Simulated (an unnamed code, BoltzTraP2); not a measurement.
# Strain and the band edges of GeCl2 (invented, CdI2 type)

Wanted: volume and shear deformation potentials of GeCl2 (invented, CdI2 type), with elastic constants from the same runs. The cell was relaxed beforehand at this level; its volume lies 15.9 % over that of the starting entry.

Calculated with the unnamed code; DFT PBEsol, scalar-relativistic, plane waves, PAW.

### Step 1. Set-up

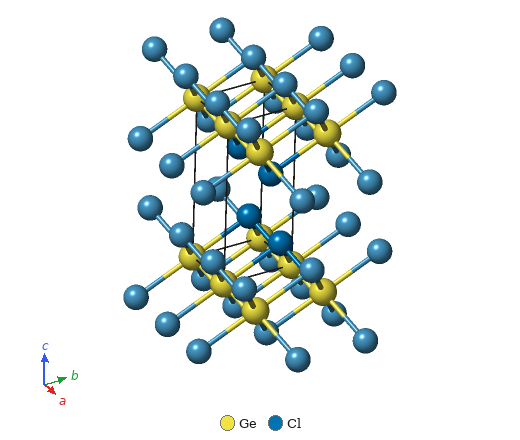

The starting structure, seen slightly off an axis (germanium yellow, chlorine blue). 2×1×1 cells are drawn. Some periodic images of atoms are drawn too.

### Step 2. Tight relaxation

The runs that follow take small differences, which need a base closer to rest than an ordinary relaxation gives.

File input.yaml:

```yaml
crystal:
  lattice:
    - [3.8514637634, 0.0, 0.0]
    - [-1.9257318817, 3.3354654608, 0.0]
    - [0.0, 0.0, 6.2804608087]
  atoms:
    - { symbol: Ge, position: [0.0, 0.0, 0.0] }
    - { symbol: Cl, position: [0.3333333333, 0.6666666667, 0.2337975152] }
    - { symbol: Cl, position: [0.6666666667, 0.3333333333, 0.7662024848] }
kpoints:
  mp_grid: { grid: [9, 9, 6] }
hamiltonian:
  xc: pbesol
scf:
  occupations: { method: fixed }
output:
  forces: true
  stress: true
  eigenvalues: true
relax:
  adjacent_minimum: "off"
  f_tol: 0.001
  max_steps: 60
  cell: { stress_tol: 0.01 }
```

Launch:

```bash
> dft run input.yaml --threads 2 --pin off --max-ram 5120MiB --backend cpu --events-out ev --progress --plain --runs-dir out
```

Numbers of over 12 decimals in the logs are rounded to 6 here.

The log of the run:

```text
Engine: dft, aarch64-unknown-linux-gnu
Pseudopotentials: kind: paw
Pseudopotential: Ge, paw, valence charge 14, recommended cutoff 420 eV (normal), Ge.paw
Pseudopotential: Cl, paw, valence charge 7, recommended cutoff 420 eV (normal), Cl.paw
Functional definition: PBEsol
  exchange = pbesol_x
  correlation = pbesol_c
Crystal: 3 atoms, lattice volume = 80.681 Å³
[...]
F+E_penalty+E_count = -6377.36920348 eV   max|allowed force component| = 1.371e-4 eV/Å   (the final SCF, on the basis selected at the relaxed cell)
  cell:  # Å, volume = 80.7176 Å³
    - [3.852139, 0, 0]
    - [-1.926070, 3.336051, 0]
    - [0, 0, 6.281069]
  atoms:
    - { symbol: Ge, position: [0, 0, 0] }
    - { symbol: Cl, position: [0.333333, 0.666667, 0.233613] }
    - { symbol: Cl, position: [0.666667, 0.333333, 0.766387] }
[key lines of the parts left out:]
SCF converged after 8 iterations
Free energy (F): -6377.369203 eV
Fermi energy:    2.787591 eV
P = ⅓ Tr σ = 0.0021 GPa (0.021 kbar)
```

The job ended after 9.3 s (2 threads of Arm Neoverse V2, shared host; peak memory 0.39 GiB; 18 s of CPU time).

Little changed from the start: no atom moved by 0.005 Å and no cell edge by 0.1 %.

Numbers from this step:

```yaml
free_energy: -6377.3692 eV
pressure: 0.002054 GPa
energy_per_atom: -2125.7897 eV
volume_per_atom: 26.91 Å³
vbm_k: 0.3333, 0.3333, -0.5
cbm_k: 0, 0, -0.5
gap_on_the_ground_state_mesh: 2.349 eV
direct_gap_on_the_ground_state_mesh: 2.743 eV
```

### Step 3. Effective masses

Central differences along 13 directions give the curvature at each extremum. Two step lengths are used, which the caption names.

File input.yaml:

```yaml
crystal:
  lattice:
    - [3.8521394592, 0.0, 0.0]
    - [-1.9260697296, 3.3360506306, 0.0]
    - [0.0, 0.0, 6.2810693969]
  atoms:
    - { symbol: Ge, position: [0.0, 0.0, 0.0] }
    - { symbol: Cl, position: [0.3333333333, 0.6666666667, 0.2336128211] }
    - { symbol: Cl, position: [0.6666666667, 0.3333333333, 0.7663871789] }
kpoints:
  mp_grid: { grid: [9, 9, 6] }
hamiltonian:
  xc: pbesol
scf:
  occupations: { method: gaussian, width: 0.01 }
  n_extra_bands: 9
output:
  eigenvalues: true
  eigenstates:
    kpoints:
      - [0.0, 0.0, -0.5]
      - [0.004904696, -0.002452348, -0.5]
      - [0.0, 0.004247592, -0.5]
      - [0.0, 0.0, -0.492002694]
      - [0.003468144, 0.001269429, -0.5]
      - [0.003468144, -0.004737573, -0.5]
      - [0.003468144, -0.001734072, -0.494345051]
      - [0.003468144, -0.001734072, -0.505654949]
      [... 151 more points cut here ...]
checkpoint:
  read: start.run
  write: ck
  compress: false
  write_wavefunctions: false
  write_every: 100000
```

The log of the run:

```text
Warning: checkpoint.read: basis.xc_grid differs: saved 2, current 1 (points along each axis for each point of the dense box; where the key is left out runs that use forces, runs that use the stress, dielectric runs by a finite field, finite-displacement phonons, runs of phonons.displacement_patterns under a GGA or a meta-GGA, phonons by method: dfpt, dielectric runs by the response, runs on support functions, runs on [...]
[...]
--- Band table (eV; the first three rows and the last of 62) ---
  k-point 0: bands = [... 10 lower, 0.7904, 0.7904, 1.1248, 1.7275, 5.2732, 6.7317, 6.7317, 10.3224, ... 5 higher]
  k-point 1: bands = [... 10 lower, 0.8062, 0.8062, 0.8653, 1.9730, 5.2403, 6.7144, 6.7144, 10.4682, ... 5 higher]
  k-point 2: bands = [... 10 lower, 0.7143, 0.8275, 0.8275, 2.2753, 5.1724, 6.6803, 6.6803, 10.8495, ... 5 higher]
  k-point 61: bands = [... 10 lower, -0.8171, 0.8876, 0.8876, 2.7876, 7.0640, 7.0640, 7.7425, 11.6796, ... 5 higher]
[key lines of the parts left out:]
SCF converged after 3 iterations
Free energy (F): -6377.369233 eV
Fermi energy:    3.962337 eV
```

Elapsed: 5.8 s, on 2 threads; peak memory 0.39 GiB.

This step gave:

```yaml
gap: 2.349 eV
least_direct_gap_at_the_extrema: 2.743 eV
```

Principal masses from central differences at 0.008 and 0.03 1/Å; none where several bands meet, where no mass tensor could be fitted or where the gap at the point is too small for a parabola; further search points (duplicates, points on the flank of a listed extremum, points without a mass tensor) are left out. Band extrema:

```csv
band,point,k1,k2,k3,valleys in the zone,degeneracy,E - E_VBM (eV),direct gap there (eV),m1 (m_e),m2 (m_e),m3 (m_e),DOS mass of one valley (m_e),conductivity mass (m_e),non-parabolicity (1/eV)
conduction,A,0,0,-0.5,1,1,2.349,2.743,0.345,0.345,2.73,0.688,0.487,-
valence,H,0.3333,0.3333,-0.5,2,1,0,4.276,1.25,1.25,1.73,1.39,1.38,-
```

The refined gap is 2.349 eV, within a few meV of the value on the ground-state mesh.

### Step 4. Strained cell: uniform, +0.5 %

Uniform scaling of the cell gives the volume potentials and the stiffness against it.

The cell differs from the one that the last finished run ended in (a 3.852 → 3.871 Å, b 3.852 → 3.871 Å, c 6.281 → 6.312 Å).

File input.yaml:

```yaml
crystal:
  lattice:
    - [3.8714001565, 0.0, 0.0]
    - [-1.9357000783, 3.3527308838, 0.0]
    - [0.0, 0.0, 6.3124747439]
  atoms:
    - { symbol: Ge, position: [0.0, 0.0, 0.0] }
    - { symbol: Cl, position: [0.3333333333, 0.6666666667, 0.2336128211] }
    - { symbol: Cl, position: [0.6666666667, 0.3333333333, 0.7663871789] }
kpoints:
  mp_grid: { grid: [6, 6, 4] }
hamiltonian:
  xc: pbesol
scf:
  occupations: { method: gaussian, width: 0.01 }
  n_extra_bands: 6
output:
  forces: true
  stress: true
  eigenvalues: true
  eigenstates: { kpoints: [[0.0, 0.0, 0.5], [0.333333333, 0.333333333, 0.5]] }
  write_potential: true
  volumetric_format: npy
relax:
  adjacent_minimum: "off"
  f_tol: 0.002
  max_steps: 30
```

The log of the run:

```text
[...]
k-point 23: bands = [... 10 lower, -0.9180, 0.7628, 0.7628, 2.6397, 6.9627, 6.9627, 7.5689, 11.5472, ... 2 higher]
--- Relaxed structure (4 steps of the walk, 4 accepted, 0 SCFs on fresh bases) ---
  F+E_penalty+E_count = -6377.36812999 eV   max|allowed force component| = 1.440e-3 eV/Å
  atoms:
    - { symbol: Ge, position: [0, 0, 0.0] }
    - { symbol: Cl, position: [0.333333, 0.666667, 0.230788] }
    - { symbol: Cl, position: [0.666667, 0.333333, 0.769212] }
[key lines of the parts left out:]
SCF converged after 4 iterations
Free energy (F): -6377.368130 eV
Fermi energy:    3.799918 eV
P = ⅓ Tr σ = -0.1746 GPa (-1.746 kbar)
```

It took 4.2 s on 2 threads; peak memory 0.36 GiB; 7.9 s of CPU time.

Step by step:

```csv
step,energy less that of the first step (eV),largest force component (eV/Å)
1,0.0000,0.0867
2,-0.0007,0.0647
3,-0.0015,0.0014
4,-0.0015,0.0014
```

Forces are held to the 12 operations that the run works with; a distortion that breaks them can't arise in this run.

The atoms that moved most (Å):

```csv
atom,dx,dy,dz,length
Cl2,0.000,0.000,-0.018,0.018
Cl3,0.000,0.000,0.018,0.018
```

The relaxed structure:

```xyz
3
Lattice="3.8714 0.0000 0.0000 -1.9357 3.3527 0.0000 0.0000 0.0000 6.3125" Properties=species:S:1:pos:R:3 pbc="T T T"
Ge    0.0000    0.0000    0.0000
Cl    0.0000    2.2352    1.4568
Cl    1.9357    1.1176    4.8556
```

From the run's Fermi level; bands 1 to 14 are filled. Levels at the listed points:

```csv
k1,k2,k3,band 12 (eV),band 13 (eV),band 14 (eV),band 15 (eV),band 16 (eV),band 17 (eV)
0,0,0.5,-3.123,-3.123,-1.608,1.16,2.689,2.689
0.3333,0.3333,0.5,-3.037,-3.037,-1.16,3.163,3.163,3.769
```

The pressure is -0.17 GPa.

### Step 5. Strained cell: uniform, -0.5 %

The same strain reversed: the difference of the two runs gives the linear term.

The cell differs from the one that the last finished run ended in (a 3.871 → 3.833 Å, b 3.871 → 3.833 Å, c 6.312 → 6.250 Å).

input.yaml: that of step 4 with these lines changed.

```diff
@@ -2,5 +2,5 @@
   lattice:
-    - [3.8714001565, 0.0, 0.0]
-    - [-1.9357000783, 3.3527308838, 0.0]
-    - [0.0, 0.0, 6.3124747439]
+    - [3.8328787619, 0.0, 0.0]
+    - [-1.916439381, 3.3193703775, 0.0]
+    - [0.0, 0.0, 6.2496640499]
   atoms:
```

The log of the run:

```text
[...]
Crystal: 3 atoms, lattice volume = 79.513 Å³
Basis set: ecut = 420 eV, 1545 PW (Γ), exchange–correlation on 54×54×90 points (8 copies of the dense FFT grid, shifted against one another)
Bands: 20, of which v1, the nominal top of the filled ones, is band 14 counted from 1 (13 counted from 0)
Symmetry: 12 space group operations
[...]
k-point 23: bands = [... 10 lower, -0.7138, 1.0170, 1.0170, 2.9397, 7.1677, 7.1677, 7.9180, 11.8159, ... 2 higher]
--- Relaxed structure (4 steps of the walk, 4 accepted, 0 SCFs on fresh bases) ---
  F+E_penalty+E_count = -6377.36806032 eV   max|allowed force component| = 1.265e-3 eV/Å
  atoms:
    - { symbol: Ge, position: [0, 0, 0] }
    - { symbol: Cl, position: [0.333333, 0.666667, 0.236395] }
    - { symbol: Cl, position: [0.666667, 0.333333, 0.763605] }
[key lines of the parts left out:]
SCF converged after 4 iterations
Free energy (F): -6377.368060 eV
Fermi energy:    4.128866 eV
P = ⅓ Tr σ = 0.2074 GPa (2.074 kbar)
```

Wall time 4 s (2 threads); peak memory 0.35 GiB; 7.6 s of CPU time.

Step by step:

```csv
step,energy less that of the first step (eV),largest force component (eV/Å)
1,0.0000,0.0916
2,-0.0010,0.0545
3,-0.0016,0.0013
4,-0.0016,0.0013
```

The run keeps the 12 symmetry operations that it works with, so distortions that break them were not tested.

The atoms that moved most (Å):

```csv
atom,dx,dy,dz,length
Cl2,0.000,0.000,0.017,0.017
Cl3,0.000,0.000,-0.017,0.017
```

Final coordinates:

```
Ge Cl
1.0
     3.83288    0.00000    0.00000
    -1.91644    3.31937    0.00000
     0.00000    0.00000    6.24966
Ge Cl
1 2
Direct
  0.00000 0.00000 0.00000
  0.33333 0.66667 0.23639
  0.66667 0.33333 0.76361
```

From the run's Fermi level; bands 1 to 14 are filled. Levels at the listed points:

```csv
k1,k2,k3,band 12 (eV),band 13 (eV),band 14 (eV),band 15 (eV),band 16 (eV),band 17 (eV)
0,0,0.5,-3.131,-3.131,-1.527,1.189,2.713,2.713
0.3333,0.3333,0.5,-3.112,-3.112,-1.189,3.039,3.039,3.789
```

The pressure is 0.21 GPa.

First to last step the energy falls by 0.002 eV; the largest move, 0.017 Å, is that of Cl2 and 1 other atom alike.

### Step 6. Strained cell: along x, +0.5 %

A stretch along x gives the potentials and stresses for that axis.

The cell differs from the one that the last finished run ended in (a 3.833 → 3.871 Å, b 3.833 → 3.857 Å, c 6.250 → 6.281 Å).

input.yaml: that of step 5 with these lines changed.

```diff
@@ -2,5 +2,5 @@
   lattice:
-    - [3.8328787619, 0.0, 0.0]
-    - [-1.916439381, 3.3193703775, 0.0]
-    - [0.0, 0.0, 6.2496640499]
+    - [3.8714001565, 0.0, 0.0]
+    - [-1.9357000783, 3.3360506306, 0.0]
+    - [0.0, 0.0, 6.2810693969]
   atoms:
```

The log of the run:

```text
[...]
Crystal: 3 atoms, lattice volume = 81.121 Å³
Basis set: ecut = 420 eV, 1605 PW (Γ), exchange–correlation on 54×54×90 points (8 copies of the dense FFT grid, shifted against one another)
Bands: 20, of which v1, the nominal top of the filled ones, is band 14 counted from 1 (13 counted from 0)
Symmetry: 4 space group operations
[...]
k-point 46: bands = [... 10 lower, -0.3312, 0.5508, 0.8669, 2.4970, 6.6247, 7.3812, 7.5953, 9.9474, ... 2 higher]
--- Relaxed structure (4 steps of the walk, 4 accepted, 0 SCFs on fresh bases) ---
  F+E_penalty+E_count = -6377.36857077 eV   max|allowed force component| = 1.434e-3 eV/Å
  atoms:
    - { symbol: Ge, position: [0, 0, 0] }
    - { symbol: Cl, position: [0.333779, 0.667559, 0.232774] }
    - { symbol: Cl, position: [0.666221, 0.332441, 0.767226] }
[key lines of the parts left out:]
SCF converged after 3 iterations
Free energy (F): -6377.368571 eV
Fermi energy:    3.905199 eV
P = ⅓ Tr σ = -0.0824 GPa (-0.824 kbar)
```

It took 7.2 s on 2 threads; peak memory 0.38 GiB.

Relaxation path:

```csv
step,energy less that of the first step (eV),largest force component (eV/Å)
1,0.0000,0.0257
2,-0.0001,0.0180
3,-0.0002,0.0014
4,-0.0002,0.0014
```

The run keeps the 4 symmetry operations that it works with, so distortions that break them were not tested.

Final coordinates:

```cif
data_structure
_symmetry_space_group_name_H-M 'P 1'
_symmetry_Int_Tables_number 1
_cell_length_a 3.8714
_cell_length_b 3.8570
_cell_length_c 6.2811
_cell_angle_alpha 90.000
_cell_angle_beta 90.000
_cell_angle_gamma 120.124
_cell_volume 81.12
loop_
_atom_site_label
_atom_site_type_symbol
_atom_site_fract_x
_atom_site_fract_y
_atom_site_fract_z
_atom_site_occupancy
Ge1 Ge 0.00000 0.00000 0.00000 1
Cl2 Cl 0.33378 0.66756 0.23277 1
Cl3 Cl 0.66622 0.33244 0.76723 1
```

From the run's Fermi level; bands 1 to 14 are filled. Levels at the listed points:

```csv
k1,k2,k3,band 12 (eV),band 13 (eV),band 14 (eV),band 15 (eV),band 16 (eV),band 17 (eV)
0,0,0.5,-3.131,-3.118,-1.583,1.166,2.683,2.703
0.3333,0.3333,0.5,-3.057,-3.049,-1.166,3.12,3.137,3.773
```

From the first step to the last the energy fell by 0.000 eV, and the largest move was 0.006 Å (Cl3 and 1 other atom alike).

### Step 7. Strained cell: along x, -0.5 %

The opposite sign, so that central differences cancel the even orders.

The cell differs from the one that the last finished run ended in (a 3.871 → 3.833 Å, b 3.857 → 3.847 Å, γ 120.1 → 119.9°).

input.yaml: that of step 6 with these lines changed.

```diff
@@ -2,4 +2,4 @@
   lattice:
-    - [3.8714001565, 0.0, 0.0]
-    - [-1.9357000783, 3.3360506306, 0.0]
+    - [3.8328787619, 0.0, 0.0]
+    - [-1.916439381, 3.3360506306, 0.0]
     - [0.0, 0.0, 6.2810693969]
```

The log of the run:

```text
[...]
Crystal: 3 atoms, lattice volume = 80.314 Å³
Basis set: ecut = 420 eV, 1557 PW (Γ), exchange–correlation on 54×54×90 points (8 copies of the dense FFT grid, shifted against one another)
Bands: 20, of which v1, the nominal top of the filled ones, is band 14 counted from 1 (13 counted from 0)
Symmetry: 4 space group operations
[...]
k-point 46: bands = [... 10 lower, -0.2567, 0.6198, 0.9302, 2.5769, 6.7034, 7.4431, 7.6850, 10.0137, ... 2 higher]
--- Relaxed structure (4 steps of the walk, 4 accepted, 0 SCFs on fresh bases) ---
  F+E_penalty+E_count = -6377.36854317 eV   max|allowed force component| = 1.598e-3 eV/Å
  atoms:
    - { symbol: Ge, position: [0, 0, 0.0] }
    - { symbol: Cl, position: [0.332884, 0.665768, 0.234481] }
    - { symbol: Cl, position: [0.667116, 0.334232, 0.765519] }
[key lines of the parts left out:]
SCF converged after 3 iterations
Free energy (F): -6377.368543 eV
Fermi energy:    4.019611 eV
P = ⅓ Tr σ = 0.0921 GPa (0.921 kbar)
```

Run time: 7.2 s. Hardware: 2 threads; peak memory 0.38 GiB; 14 s of CPU time.

Relaxation path:

```csv
step,energy less that of the first step (eV),largest force component (eV/Å)
1,0.0000,0.0275
2,-0.0001,0.0175
3,-0.0002,0.0016
4,-0.0002,0.0016
```

The run keeps the 4 symmetry operations that it works with, so distortions that break them were not tested.

Final coordinates:

```cif
data_structure
_symmetry_space_group_name_H-M 'P 1'
_symmetry_Int_Tables_number 1
_cell_length_a 3.8329
_cell_length_b 3.8473
_cell_length_c 6.2811
_cell_angle_alpha 90.000
_cell_angle_beta 90.000
_cell_angle_gamma 119.876
_cell_volume 80.31
loop_
_atom_site_label
_atom_site_type_symbol
_atom_site_fract_x
_atom_site_fract_y
_atom_site_fract_z
_atom_site_occupancy
Ge1 Ge 0.00000 0.00000 0.00000 1
Cl2 Cl 0.33288 0.66577 0.23448 1
Cl3 Cl 0.66712 0.33423 0.76552 1
```

From the run's Fermi level; bands 1 to 14 are filled. Levels at the listed points:

```csv
k1,k2,k3,band 12 (eV),band 13 (eV),band 14 (eV),band 15 (eV),band 16 (eV),band 17 (eV)
0,0,0.5,-3.134,-3.119,-1.551,1.184,2.7,2.72
0.3333,0.3333,0.5,-3.099,-3.092,-1.184,3.064,3.082,3.787
```

From the first step to the last the energy fell by 0.000 eV, and the largest move was 0.006 Å (Cl3 and 1 other atom alike).

(Part 1 of 2 ends here.)

[Launcher and loader lines and one remark on files are left out of these logs.]

[Logs are printed without paths, hosts, clocks, repeated set-up lines and the standing remarks that a program may print on its own settings, such as how far it seeks lower states.]

[Hosts, paths, dates, database ids (printed as entryN), source tags and the programs' standing remarks are cut or masked in the printed files.]
